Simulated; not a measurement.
# InC3N3: a trial structure relaxed

Aim: relax a trial structure of InC3N3 and see where it ends.

Method: DFT PBE, scalar-relativistic, plane waves, PAW.

## (1) The system as given

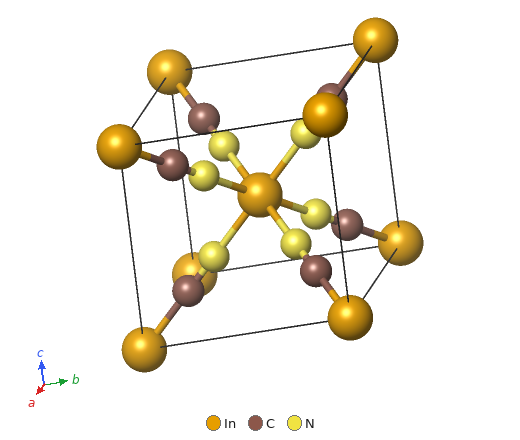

Start, viewed slightly off an axis; indium amber, carbon brown, nitrogen yellow. Atoms on the faces are drawn again on the opposite ones.

As a file:

```cif
data_structure
_symmetry_space_group_name_H-M 'Fm-3m'
_symmetry_Int_Tables_number 225
_cell_length_a 10.5370
_cell_length_b 10.5370
_cell_length_c 10.5370
_cell_angle_alpha 90.000
_cell_angle_beta 90.000
_cell_angle_gamma 90.000
_cell_volume 1169.91
loop_
_atom_site_label
_atom_site_type_symbol
_atom_site_symmetry_multiplicity
_atom_site_Wyckoff_symbol
_atom_site_fract_x
_atom_site_fract_y
_atom_site_fract_z
_atom_site_occupancy
In1 In 4 a 0.00000 0.00000 0.00000 1
In2 In 4 b 0.50000 0.00000 0.00000 1
C1 C 24 e 0.18990 0.00000 0.00000 1
N1 N 24 e 0.30094 0.00000 0.00000 1
```

Recipe of the guess: cyanide-bridged rock-salt net of two metals, 0 guest cations a cell (Fm-3m, No. 225). Lengths come from tabulated atomic sizes and are only a guess.

## (2) Probe: one point on a coarse mesh

Input file input.yaml:

```yaml
crystal:
  lattice:
    - [0.0, 5.2685, 5.2685]
    - [5.2685, 0.0, 5.2685]
    - [5.2685, 5.2685, 0.0]
  atoms:
    - { symbol: In, position: [0.0, 0.0, 0.0] }
    - { symbol: In, position: [0.5, 0.5, 0.5] }
    - { symbol: C, position: [0.81009775, 0.18990225, 0.18990225] }
    - { symbol: C, position: [0.18990225, 0.81009775, 0.18990225] }
    - { symbol: C, position: [0.18990225, 0.18990225, 0.81009775] }
    - { symbol: C, position: [0.18990225, 0.81009775, 0.81009775] }
    - { symbol: C, position: [0.81009775, 0.18990225, 0.81009775] }
    - { symbol: C, position: [0.81009775, 0.81009775, 0.18990225] }
    - { symbol: "N", position: [0.69906045, 0.30093955, 0.30093955] }
    - { symbol: "N", position: [0.30093955, 0.69906045, 0.30093955] }
    - { symbol: "N", position: [0.30093955, 0.30093955, 0.69906045] }
    - { symbol: "N", position: [0.30093955, 0.69906045, 0.69906045] }
    - { symbol: "N", position: [0.69906045, 0.30093955, 0.69906045] }
    - { symbol: "N", position: [0.69906045, 0.69906045, 0.30093955] }
basis:
  ecutwfc: 420
kpoints:
  mp_grid: { grid: [4, 4, 4] }
hamiltonian:
  xc: pbe
scf:
  occupations: { method: gaussian, width: 0.1 }
  lower_state_search: "off"
output:
  forces: true
  stress: true
  eigenvalues: true
```

On the command line:

```bash
$ dft run input.yaml --threads 1 --pin off --max-ram 2560MiB --backend cpu --events-out ev --progress --plain --runs-dir out
```

Output:

```text
[... 36 lines left out ...]
SCF 1 converged in 7 iterations: F = -14993.974715 eV  dr2 = 5.21e-8
SCF converged after 7 iterations
Free energy (F): -14993.974715 eV
Harris-Foulkes:  -14993.974715 eV  (|F-HF|=8.29e-9)
Internal energy: -14993.974715 eV  (E = F + TS)
E sigma→0 (E₀):  -14993.974715 eV
Fermi energy:    2.059102 eV
--- Per-component energies (eV) ---
  E_band       = -635.086514
  E_kinetic    = 1802.254132
  E_local      = -8501.643807  (includes V_loc(G=0)·N_el)
  E_nonlocal   = 1206.430216
  E_hartree    = 3317.202784
  E_xc         = -1065.759165
  E_vxc        = -994.791429  (∫ρ·V_xc dr)
  E_paw        = -9683.777431  (= ΣΔE_a)
  E_vpaw       = -781.737781  (= ΣTr[D̂ρ^β])
  E_aug_tail   = 0.000707  (compensation charges beyond the density's cutoff)
  E_ewald      = -2068.682151
  E_smearing   = -0.000000  (= −TS)
  E_closure    = -0.000000  (closes the sum)
  Σ components = -14993.974715   (vs F -14993.974715, Δ=0.00e0)
--- Forces (eV/Å), atoms counted from 1 ---
  atom   1  In     0.00000000    -0.00000000     0.00000000
  atom   2  In     0.00000000    -0.00000000     0.00000000
  atom   3  C      6.33812706     0.00000000     0.00000000
  atom   4  C     -0.00000000     6.33812706     0.00000000
  atom   5  C     -0.00000000    -0.00000000     6.33812706
  atom   6  C     -6.33812706    -0.00000000    -0.00000000
  atom   7  C      0.00000000    -6.33812706    -0.00000000
  atom   8  C     -0.00000000     0.00000000    -6.33812706
  atom   9  N     -2.35981732    -0.00000000    -0.00000000
  atom  10  N      0.00000000    -2.35981732     0.00000000
  atom  11  N      0.00000000     0.00000000    -2.35981732
  atom  12  N      2.35981732     0.00000000     0.00000000
  atom  13  N      0.00000000     2.35981732     0.00000000
  atom  14  N     -0.00000000    -0.00000000     2.35981732
  max |Σ_I F_I| component: 2.22e-15 eV/Å
--- Stress (GPa, compression-positive) ---
       16.450241      -0.000000       0.000000
       -0.000000      16.450241       0.000000
       -0.000000       0.000000      16.450241
  P = ⅓ Tr σ = 16.4502 GPa (164.502 kbar)
--- Band table (eV; the first three rows and the last of 8) ---
  k-point 0: bands = ["-16.9267", "-16.6880", "-16.6880", "-16.6281", "-16.6281", "-16.6281", "-13.3108", "-13.3108", "-12.9186", "-12.9186", "-12.6029", "-12.6029", "-12.6029", "-12.3114", "-12.3114", "-12.3114", "-9.7763", "-7.6410", "-6.8533", "-6.8533", "-6.8533", "-4.2505", "-4.2505", "-4.2505", "-3.6884", "-3.6884", "-3.3364", "-3.3364", "-3.3364", "-2.6675", "-2.6675", "-2.6675", "-2.6397", "-2.6397", "-2.6397", "-2.1086", "-2.1086", "-2.1086", "0.1968", "0.1968", "3.9049", "3.9049", "3.9049", "4.8541", "4.8541", "4.8541", "5.3449", "5.7109", "5.7109"]
  k-point 1: bands = ["-16.8939", "-16.6908", "-16.6908", "-16.6660", "-16.6257", "-16.6257", "-13.2635", "-13.2635", "-12.9756", "-12.9756", "-12.6025", "-12.6025", "-12.6025", "-12.3117", "-12.3117", "-12.3117", "-9.6041", "-8.2229", "-6.6289", "-6.6289", "-6.2380", "-5.0303", "-5.0303", "-4.5689", "-3.2804", "-3.2804", "-3.1816", "-3.0785", "-3.0785", "-2.7389", "-2.7389", "-2.7178", "-2.5691", "-2.5653", "-2.5653", "-2.1944", "-2.1106", "-2.1106", "0.0635", "0.0635", "3.9551", "4.0749", "4.0749", "4.7440", "4.9827", "4.9827", "5.6272", "5.6272", "5.6871"]
  k-point 2: bands = ["-16.8437", "-16.7213", "-16.6934", "-16.6934", "-16.6235", "-16.6235", "-13.1807", "-13.1807", "-13.0681", "-13.0681", "-12.6022", "-12.6021", "-12.6021", "-12.3120", "-12.3119", "-12.3119", "-9.2918", "-8.7556", "-6.1607", "-6.1607", "-5.7662", "-5.7662", "-5.6241", "-5.0416", "-3.0919", "-3.0919", "-3.0314", "-3.0238", "-3.0238", "-2.7963", "-2.7521", "-2.7521", "-2.4860", "-2.4860", "-2.4014", "-2.3773", "-2.0099", "-2.0099", "-0.1009", "-0.1009", "4.0139", "4.3172", "4.3172", "4.6316", "4.9648", "4.9648", "5.7795", "5.7795", "6.1703"]
  k-point 7: bands = ["-16.8384", "-16.7656", "-16.6911", "-16.6380", "-16.6304", "-16.6304", "-13.2510", "-13.2495", "-13.0174", "-13.0026", "-12.6023", "-12.6023", "-12.6020", "-12.3118", "-12.3118", "-12.3118", "-9.1525", "-8.6142", "-6.7557", "-6.7557", "-5.9963", "-5.5592", "-4.6335", "-4.6335", "-3.2452", "-3.1442", "-3.1204", "-3.1204", "-2.7807", "-2.7376", "-2.7337", "-2.7337", "-2.7244", "-2.4707", "-2.4707", "-2.2952", "-2.1702", "-2.1702", "-0.1442", "0.0114", "4.1571", "4.1571", "4.8104", "5.0985", "5.0985", "5.1698", "5.2225", "5.4626", "5.4626"]
```

Wall time 5.9 s (1 thread of AMD EPYC 7B13 (Zen 3), shared host); peak memory 0.57 GiB.

From the probe: pressure 16.5 GPa, largest force 6.34 eV/Å, gap on this mesh 3.69 eV. A cheap, loose relaxation comes first.

[end of part 1 of 3]
